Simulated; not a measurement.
## Molecular dynamics, with input and output: AlSiH5O3 (part 1 of 5)

System: AlSiH5O3.
Method: RKS PBE-D4/def2-SVP.

It belongs to a series of runs on one base structure; here: dynamics from the last frame of an earlier run. Figures and captions count atoms from 1; the log counts them from 0 in places.

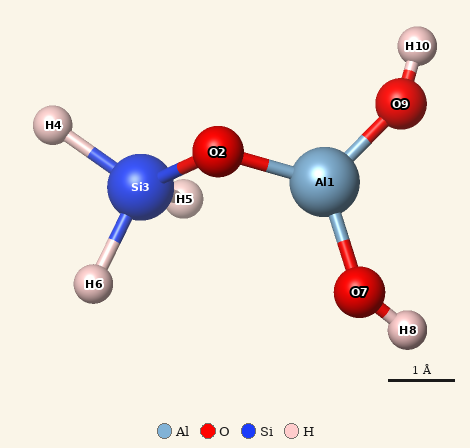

Figure 1. The starting structure (ball-and-stick view, seen at a tilt; atoms are numbered from 1 in the order of the input). Sticks mark near contacts.

Summary

```csv
quantity,value
outcome,finished
mean temperature over the second half,396 K
trajectory,"150 steps, 150 fs"
ensemble,nvt_langevin
temperature in the input,500.0 K
time step,1.0 fs
potential energy (last step),−20678.0423 eV
mean-field energy (last step),−20677.8491 eV
largest force (length of the vector) (last step),2.797 eV/Å
hardware,"2 threads of Arm Neoverse V2, 24 GiB of memory available, shared host"
wall time,3.9 min (CPU time 7.7 min)
peak memory,0.14 GiB
```

Remarks

So short a trajectory is not equilibrated. The logged temperature at the start can lie below the typed one, since it is counted over all degrees of freedom.

The input
```yaml
crystal:
  periodic: [false, false, false]
  atoms:
    - { symbol: Al, position_ang: [-0.291817, -0.330462, -0.043762] }
    - { symbol: O, position_ang: [-1.257708, 0.338756, 1.200854] }
    - { symbol: Si, position_ang: [-1.238429, -0.567222, 2.730955] }
    - { symbol: H, position_ang: [-2.593208, -0.467305, 3.664628] }
    - { symbol: H, position_ang: [-0.936306, -1.939316, 2.478319] }
    - { symbol: H, position_ang: [-0.085263, -0.089961, 3.832174] }
    - { symbol: O, position_ang: [1.477365, -0.181306, 0.002019] }
    - { symbol: H, position_ang: [2.251814, -0.517771, -0.42129] }
    - { symbol: O, position_ang: [-1.027242, -0.886633, -1.453555] }
    - { symbol: H, position_ang: [-1.784075, -1.229679, -1.92193] }
basis:
  gaussian: { orbitals: def2-SVP }
hamiltonian:
  xc: pbe
  dispersion: d4
md:
  timestep: 1.0
  n_steps: 150
  ensemble: nvt_langevin
  temperature: 500.0
  initial_velocities: maxwell_boltzmann
  seed: 11981
  friction: 0.05
```

Launch command:
```bash
dft run input.yaml --threads 2 --pin off --max-ram 3072MiB --backend cpu --events-out ev --progress --plain --runs-dir out
```

The program's output
```
Engine: dft, aarch64-unknown-linux-gnu
Functional definition: PBE
  parameter kappa = 0.804
  parameter beta = 0.06672455060314922
  exchange = pbe_x(kappa = kappa, mu = beta*pi^2/3)
  correlation = pbe_c(beta = beta)
1108 factors; their error is unknown
mean field evaluation 1: about -20659.8859 eV, gradient 9.9e1 eV
mean field evaluation 2: about -20543.2065 eV, gradient 2.4e2 eV
mean field evaluation 4: about -20676.0689 eV, gradient 2.6e1 eV
mean field evaluation 8: about -20677.3703 eV, gradient 1.8e-1 eV
mean field evaluation 16: about -20677.3086 eV, gradient 1.5e-4 eV
mean field -20677.30855070 eV, -759.8770736552 hartree, gradient 3.2e-5 eV, S^2 0.000000; 0 other end points of the search recorded, 0 dependent functions left out
the calculation of the forces begins
reference -20677.30859439 eV, -759.8770752606 hartree; 28, 28 occupied and 75, 75 virtual orbitals, 1108 factors
md step     0: t =     0.00 fs  T =   450.0 K  F+E_penalty+E_count = -20677.49972792 eV  E_kin = 0.581670 eV  (27 SCF iters)
these checks for a lower state are left out or cut short: starts, cluster_reference, orbital_swaps, neighbouring_geometries, increment
1108 factors; their error is unknown
mean field -20677.40695177 eV, -759.8806898276 hartree, gradient 1.5e-5 eV, S^2 0.000000; 0 other end points of the search recorded, 0 dependent functions left out
the calculation of the forces begins
reference -20677.40699548 eV, -759.8806914340 hartree; 28, 28 occupied and 75, 75 virtual orbitals, 1108 factors
md step     1: t =     1.00 fs  T =   622.1 K  F+E_penalty+E_count = -20677.59781744 eV  E_kin = 0.804087 eV  (29 SCF iters, 3 dispersion substeps)
[... from here on the SCF iterations and repeated set-up lines of each step are left out, up to the last step ...]
md step     2: t =     2.00 fs  T =   626.8 K  F+E_penalty+E_count = -20677.66879251 eV  E_kin = 0.810178 eV  (29 SCF iters, 3 dispersion substeps)
md step     3: t =     3.00 fs  T =   609.2 K  F+E_penalty+E_count = -20677.75117897 eV  E_kin = 0.787412 eV  (29 SCF iters, 3 dispersion substeps)
md step     4: t =     4.00 fs  T =   721.7 K  F+E_penalty+E_count = -20677.81728575 eV  E_kin = 0.932848 eV  (29 SCF iters, 3 dispersion substeps)
md step     5: t =     5.00 fs  T =   674.0 K  F+E_penalty+E_count = -20677.76804419 eV  E_kin = 0.871249 eV  (29 SCF iters, 3 dispersion substeps)
md step     6: t =     6.00 fs  T =   571.5 K  F+E_penalty+E_count = -20677.59946603 eV  E_kin = 0.738784 eV  (29 SCF iters, 3 dispersion substeps)
md step     7: t =     7.00 fs  T =   576.2 K  F+E_penalty+E_count = -20677.65045986 eV  E_kin = 0.744789 eV  (29 SCF iters, 3 dispersion substeps)
md step     8: t =     8.00 fs  T =   663.4 K  F+E_penalty+E_count = -20677.90786710 eV  E_kin = 0.857449 eV  (29 SCF iters, 3 dispersion substeps)
md step     9: t =     9.00 fs  T =   854.4 K  F+E_penalty+E_count = -20678.05044043 eV  E_kin = 1.104362 eV  (29 SCF iters, 3 dispersion substeps)
md step    10: t =    10.00 fs  T =   785.9 K  F+E_penalty+E_count = -20678.02260616 eV  E_kin = 1.015805 eV  (29 SCF iters, 3 dispersion substeps)
md step    11: t =    11.00 fs  T =   733.7 K  F+E_penalty+E_count = -20677.98108120 eV  E_kin = 0.948400 eV  (29 SCF iters, 3 dispersion substeps)
md step    12: t =    12.00 fs  T =   756.8 K  F+E_penalty+E_count = -20677.98644362 eV  E_kin = 0.978186 eV  (29 SCF iters, 3 dispersion substeps)
md step    13: t =    13.00 fs  T =   744.9 K  F+E_penalty+E_count = -20677.97580078 eV  E_kin = 0.962807 eV  (29 SCF iters, 3 dispersion substeps)
md step    14: t =    14.00 fs  T =   622.9 K  F+E_penalty+E_count = -20677.89636275 eV  E_kin = 0.805109 eV  (29 SCF iters, 3 dispersion substeps)
md step    15: t =    15.00 fs  T =   631.3 K  F+E_penalty+E_count = -20677.79331304 eV  E_kin = 0.815960 eV  (29 SCF iters, 3 dispersion substeps)
md step    16: t =    16.00 fs  T =   610.8 K  F+E_penalty+E_count = -20677.83319296 eV  E_kin = 0.789553 eV  (29 SCF iters, 3 dispersion substeps)
md step    17: t =    17.00 fs  T =   738.0 K  F+E_penalty+E_count = -20677.94242153 eV  E_kin = 0.953896 eV  (29 SCF iters, 3 dispersion substeps)
md step    18: t =    18.00 fs  T =   616.2 K  F+E_penalty+E_count = -20677.94366754 eV  E_kin = 0.796553 eV  (29 SCF iters, 3 dispersion substeps)
md step    19: t =    19.00 fs  T =   568.4 K  F+E_penalty+E_count = -20677.90154040 eV  E_kin = 0.734649 eV  (29 SCF iters, 3 dispersion substeps)
md step    20: t =    20.00 fs  T =   471.6 K  F+E_penalty+E_count = -20677.88677237 eV  E_kin = 0.609623 eV  (29 SCF iters, 3 dispersion substeps)
md step    21: t =    21.00 fs  T =   705.7 K  F+E_penalty+E_count = -20677.95465339 eV  E_kin = 0.912211 eV  (29 SCF iters, 3 dispersion substeps)
md step    22: t =    22.00 fs  T =   754.5 K  F+E_penalty+E_count = -20678.05252972 eV  E_kin = 0.975284 eV  (28 SCF iters, 3 dispersion substeps)
md step    23: t =    23.00 fs  T =   576.2 K  F+E_penalty+E_count = -20678.01587219 eV  E_kin = 0.744746 eV  (28 SCF iters, 3 dispersion substeps)
md step    24: t =    24.00 fs  T =   597.0 K  F+E_penalty+E_count = -20677.96002269 eV  E_kin = 0.771621 eV  (28 SCF iters, 3 dispersion substeps)
md step    25: t =    25.00 fs  T =   658.8 K  F+E_penalty+E_count = -20678.02279874 eV  E_kin = 0.851571 eV  (29 SCF iters, 3 dispersion substeps)
md step    26: t =    26.00 fs  T =   756.0 K  F+E_penalty+E_count = -20677.99134779 eV  E_kin = 0.977172 eV  (29 SCF iters, 3 dispersion substeps)
md step    27: t =    27.00 fs  T =   558.6 K  F+E_penalty+E_count = -20677.80737236 eV  E_kin = 0.722024 eV  (29 SCF iters, 3 dispersion substeps)
md step    28: t =    28.00 fs  T =   375.1 K  F+E_penalty+E_count = -20677.66568724 eV  E_kin = 0.484885 eV  (29 SCF iters, 3 dispersion substeps)
md step    29: t =    29.00 fs  T =   348.5 K  F+E_penalty+E_count = -20677.64728724 eV  E_kin = 0.450445 eV  (29 SCF iters, 3 dispersion substeps)
md step    30: t =    30.00 fs  T =   403.7 K  F+E_penalty+E_count = -20677.73095430 eV  E_kin = 0.521830 eV  (29 SCF iters, 3 dispersion substeps)
md step    31: t =    31.00 fs  T =   505.9 K  F+E_penalty+E_count = -20677.77843165 eV  E_kin = 0.653931 eV  (29 SCF iters, 3 dispersion substeps)
md step    32: t =    32.00 fs  T =   461.9 K  F+E_penalty+E_count = -20677.72697890 eV  E_kin = 0.597047 eV  (29 SCF iters, 3 dispersion substeps)
md step    33: t =    33.00 fs  T =   564.1 K  F+E_penalty+E_count = -20677.83233391 eV  E_kin = 0.729142 eV  (27 SCF iters, 3 dispersion substeps)
md step    34: t =    34.00 fs  T =   706.1 K  F+E_penalty+E_count = -20678.08061424 eV  E_kin = 0.912686 eV  (29 SCF iters, 3 dispersion substeps)
md step    35: t =    35.00 fs  T =   652.4 K  F+E_penalty+E_count = -20678.07727478 eV  E_kin = 0.843346 eV  (28 SCF iters, 3 dispersion substeps)
md step    36: t =    36.00 fs  T =   541.4 K  F+E_penalty+E_count = -20677.85695822 eV  E_kin = 0.699867 eV  (28 SCF iters, 3 dispersion substeps)
md step    37: t =    37.00 fs  T =   401.2 K  F+E_penalty+E_count = -20677.60673782 eV  E_kin = 0.518599 eV  (29 SCF iters, 3 dispersion substeps)
md step    38: t =    38.00 fs  T =   369.3 K  F+E_penalty+E_count = -20677.60281111 eV  E_kin = 0.477370 eV  (29 SCF iters, 3 dispersion substeps)
md step    39: t =    39.00 fs  T =   545.9 K  F+E_penalty+E_count = -20677.85256568 eV  E_kin = 0.705589 eV  (28 SCF iters, 3 dispersion substeps)
md step    40: t =    40.00 fs  T =   560.8 K  F+E_penalty+E_count = -20678.02819657 eV  E_kin = 0.724948 eV  (29 SCF iters, 3 dispersion substeps)
md step    41: t =    41.00 fs  T =   429.0 K  F+E_penalty+E_count = -20677.96650134 eV  E_kin = 0.554507 eV  (29 SCF iters, 3 dispersion substeps)
md step    42: t =    42.00 fs  T =   360.1 K  F+E_penalty+E_count = -20677.93193299 eV  E_kin = 0.465448 eV  (29 SCF iters, 3 dispersion substeps)
md step    43: t =    43.00 fs  T =   396.4 K  F+E_penalty+E_count = -20677.99846566 eV  E_kin = 0.512401 eV  (29 SCF iters, 3 dispersion substeps)
md step    44: t =    44.00 fs  T =   409.4 K  F+E_penalty+E_count = -20677.97950857 eV  E_kin = 0.529246 eV  (29 SCF iters, 3 dispersion substeps)
md step    45: t =    45.00 fs  T =   388.9 K  F+E_penalty+E_count = -20677.89438134 eV  E_kin = 0.502637 eV  (29 SCF iters, 3 dispersion substeps)
md step    46: t =    46.00 fs  T =   422.8 K  F+E_penalty+E_count = -20677.86466684 eV  E_kin = 0.546551 eV  (29 SCF iters, 3 dispersion substeps)
md step    47: t =    47.00 fs  T =   477.7 K  F+E_penalty+E_count = -20677.90505947 eV  E_kin = 0.617480 eV  (29 SCF iters, 3 dispersion substeps)
md step    48: t =    48.00 fs  T =   442.8 K  F+E_penalty+E_count = -20677.97872538 eV  E_kin = 0.572358 eV  (30 SCF iters, 3 dispersion substeps)
md step    49: t =    49.00 fs  T =   577.1 K  F+E_penalty+E_count = -20677.99908218 eV  E_kin = 0.746013 eV  (29 SCF iters, 3 dispersion substeps)
md step    50: t =    50.00 fs  T =   499.9 K  F+E_penalty+E_count = -20677.92010331 eV  E_kin = 0.646182 eV  (29 SCF iters, 3 dispersion substeps)
md step    51: t =    51.00 fs  T =   490.6 K  F+E_penalty+E_count = -20677.93972331 eV  E_kin = 0.634129 eV  (28 SCF iters, 3 dispersion substeps)
md step    52: t =    52.00 fs  T =   553.6 K  F+E_penalty+E_count = -20677.96753062 eV  E_kin = 0.715593 eV  (29 SCF iters, 3 dispersion substeps)
md step    53: t =    53.00 fs  T =   493.2 K  F+E_penalty+E_count = -20677.96492765 eV  E_kin = 0.637491 eV  (28 SCF iters, 3 dispersion substeps)
md step    54: t =    54.00 fs  T =   503.3 K  F+E_penalty+E_count = -20677.99275491 eV  E_kin = 0.650508 eV  (28 SCF iters, 3 dispersion substeps)
md step    55: t =    55.00 fs  T =   511.8 K  F+E_penalty+E_count = -20678.01310250 eV  E_kin = 0.661493 eV  (28 SCF iters, 3 dispersion substeps)
md step    56: t =    56.00 fs  T =   496.7 K  F+E_penalty+E_count = -20677.98509995 eV  E_kin = 0.641993 eV  (29 SCF iters, 3 dispersion substeps)
md step    57: t =    57.00 fs  T =   531.1 K  F+E_penalty+E_count = -20677.93055381 eV  E_kin = 0.686521 eV  (29 SCF iters, 3 dispersion substeps)
md step    58: t =    58.00 fs  T =   460.9 K  F+E_penalty+E_count = -20677.87306330 eV  E_kin = 0.595777 eV  (29 SCF iters, 3 dispersion substeps)
md step    59: t =    59.00 fs  T =   372.1 K  F+E_penalty+E_count = -20677.83087654 eV  E_kin = 0.481000 eV  (28 SCF iters, 3 dispersion substeps)
md step    60: t =    60.00 fs  T =   249.2 K  F+E_penalty+E_count = -20677.77536167 eV  E_kin = 0.322112 eV  (29 SCF iters, 3 dispersion substeps)
md step    61: t =    61.00 fs  T =   295.6 K  F+E_penalty+E_count = -20677.74853696 eV  E_kin = 0.382139 eV  (29 SCF iters, 3 dispersion substeps)
md step    62: t =    62.00 fs  T =   369.9 K  F+E_penalty+E_count = -20677.78842552 eV  E_kin = 0.478192 eV  (29 SCF iters, 3 dispersion substeps)
md step    63: t =    63.00 fs  T =   451.8 K  F+E_penalty+E_count = -20677.84386097 eV  E_kin = 0.584009 eV  (29 SCF iters, 3 dispersion substeps)
md step    64: t =    64.00 fs  T =   340.2 K  F+E_penalty+E_count = -20677.85457202 eV  E_kin = 0.439759 eV  (29 SCF iters, 3 dispersion substeps)
md step    65: t =    65.00 fs  T =   349.9 K  F+E_penalty+E_count = -20677.80576849 eV  E_kin = 0.452282 eV  (29 SCF iters, 3 dispersion substeps)
md step    66: t =    66.00 fs  T =   243.5 K  F+E_penalty+E_count = -20677.74340326 eV  E_kin = 0.314783 eV  (29 SCF iters, 3 dispersion substeps)
md step    67: t =    67.00 fs  T =   266.9 K  F+E_penalty+E_count = -20677.71195539 eV  E_kin = 0.344965 eV  (29 SCF iters, 3 dispersion substeps)
md step    68: t =    68.00 fs  T =   260.8 K  F+E_penalty+E_count = -20677.65344360 eV  E_kin = 0.337167 eV  (29 SCF iters, 3 dispersion substeps)
md step    69: t =    69.00 fs  T =   282.2 K  F+E_penalty+E_count = -20677.65177772 eV  E_kin = 0.364800 eV  (30 SCF iters, 3 dispersion substeps)
md step    70: t =    70.00 fs  T =   389.5 K  F+E_penalty+E_count = -20677.73379102 eV  E_kin = 0.503422 eV  (30 SCF iters, 3 dispersion substeps)
md step    71: t =    71.00 fs  T =   467.1 K  F+E_penalty+E_count = -20677.78513634 eV  E_kin = 0.603759 eV  (29 SCF iters, 3 dispersion substeps)
md step    72: t =    72.00 fs  T =   515.8 K  F+E_penalty+E_count = -20677.75567320 eV  E_kin = 0.666739 eV  (29 SCF iters, 3 dispersion substeps)
md step    73: t =    73.00 fs  T =   391.3 K  F+E_penalty+E_count = -20677.69145697 eV  E_kin = 0.505829 eV  (29 SCF iters, 3 dispersion substeps)
md step    74: t =    74.00 fs  T =   299.3 K  F+E_penalty+E_count = -20677.65507938 eV  E_kin = 0.386891 eV  (28 SCF iters, 3 dispersion substeps)
md step    75: t =    75.00 fs  T =   346.5 K  F+E_penalty+E_count = -20677.62226900 eV  E_kin = 0.447924 eV  (29 SCF iters, 3 dispersion substeps)
md step    76: t =    76.00 fs  T =   303.1 K  F+E_penalty+E_count = -20677.59033474 eV  E_kin = 0.391849 eV  (29 SCF iters, 3 dispersion substeps)
md step    77: t =    77.00 fs  T =   281.0 K  F+E_penalty+E_count = -20677.59397518 eV  E_kin = 0.363266 eV  (29 SCF iters, 3 dispersion substeps)
md step    78: t =    78.00 fs  T =   336.4 K  F+E_penalty+E_count = -20677.64787184 eV  E_kin = 0.434832 eV  (29 SCF iters, 3 dispersion substeps)
md step    79: t =    79.00 fs  T =   399.3 K  F+E_penalty+E_count = -20677.74104357 eV  E_kin = 0.516191 eV  (28 SCF iters, 3 dispersion substeps)
md step    80: t =    80.00 fs  T =   359.1 K  F+E_penalty+E_count = -20677.80804622 eV  E_kin = 0.464207 eV  (29 SCF iters, 3 dispersion substeps)
md step    81: t =    81.00 fs  T =   356.0 K  F+E_penalty+E_count = -20677.82517207 eV  E_kin = 0.460108 eV  (29 SCF iters, 3 dispersion substeps)
md step    82: t =    82.00 fs  T =   305.4 K  F+E_penalty+E_count = -20677.82079413 eV  E_kin = 0.394824 eV  (29 SCF iters, 3 dispersion substeps)
md step    83: t =    83.00 fs  T =   305.0 K  F+E_penalty+E_count = -20677.82531737 eV  E_kin = 0.394236 eV  (29 SCF iters, 3 dispersion substeps)
md step    84: t =    84.00 fs  T =   304.1 K  F+E_penalty+E_count = -20677.84831119 eV  E_kin = 0.393112 eV  (29 SCF iters, 3 dispersion substeps)
md step    85: t =    85.00 fs  T =   345.4 K  F+E_penalty+E_count = -20677.85813306 eV  E_kin = 0.446430 eV  (29 SCF iters, 3 dispersion substeps)
md step    86: t =    86.00 fs  T =   328.1 K  F+E_penalty+E_count = -20677.87924857 eV  E_kin = 0.424132 eV  (29 SCF iters, 3 dispersion substeps)
md step    87: t =    87.00 fs  T =   411.6 K  F+E_penalty+E_count = -20677.94714662 eV  E_kin = 0.532046 eV  (29 SCF iters, 3 dispersion substeps)
md step    88: t =    88.00 fs  T =   473.7 K  F+E_penalty+E_count = -20678.02319575 eV  E_kin = 0.612280 eV  (29 SCF iters, 3 dispersion substeps)
md step    89: t =    89.00 fs  T =   375.1 K  F+E_penalty+E_count = -20678.03087061 eV  E_kin = 0.484869 eV  (29 SCF iters, 3 dispersion substeps)
md step    90: t =    90.00 fs  T =   277.8 K  F+E_penalty+E_count = -20677.97995040 eV  E_kin = 0.359143 eV  (29 SCF iters, 3 dispersion substeps)
md step    91: t =    91.00 fs  T =   256.5 K  F+E_penalty+E_count = -20677.91998484 eV  E_kin = 0.331510 eV  (29 SCF iters, 3 dispersion substeps)
md step    92: t =    92.00 fs  T =   301.6 K  F+E_penalty+E_count = -20677.87980839 eV  E_kin = 0.389887 eV  (29 SCF iters, 3 dispersion substeps)
md step    93: t =    93.00 fs  T =   218.2 K  F+E_penalty+E_count = -20677.86701603 eV  E_kin = 0.282020 eV  (29 SCF iters, 3 dispersion substeps)
md step    94: t =    94.00 fs  T =   183.6 K  F+E_penalty+E_count = -20677.85881647 eV  E_kin = 0.237288 eV  (29 SCF iters, 3 dispersion substeps)
md step    95: t =    95.00 fs  T =   250.1 K  F+E_penalty+E_count = -20677.86615293 eV  E_kin = 0.323342 eV  (30 SCF iters, 3 dispersion substeps)
md step    96: t =    96.00 fs  T =   362.5 K  F+E_penalty+E_count = -20677.92857585 eV  E_kin = 0.468624 eV  (30 SCF iters, 3 dispersion substeps)
md step    97: t =    97.00 fs  T =   487.2 K  F+E_penalty+E_count = -20678.04375236 eV  E_kin = 0.629769 eV  (29 SCF iters, 3 dispersion substeps)
md step    98: t =    98.00 fs  T =   405.3 K  F+E_penalty+E_count = -20678.09181465 eV  E_kin = 0.523867 eV  (29 SCF iters, 3 dispersion substeps)
md step    99: t =    99.00 fs  T =   455.7 K  F+E_penalty+E_count = -20678.07592647 eV  E_kin = 0.589102 eV  (28 SCF iters, 3 dispersion substeps)
md step   100: t =   100.00 fs  T =   363.4 K  F+E_penalty+E_count = -20678.00552556 eV  E_kin = 0.469697 eV  (28 SCF iters, 3 dispersion substeps)
md step   101: t =   101.00 fs  T =   256.1 K  F+E_penalty+E_count = -20677.94306796 eV  E_kin = 0.331006 eV  (28 SCF iters, 3 dispersion substeps)
md step   102: t =   102.00 fs  T =   222.2 K  F+E_penalty+E_count = -20677.93667489 eV  E_kin = 0.287271 eV  (28 SCF iters, 3 dispersion substeps)
```
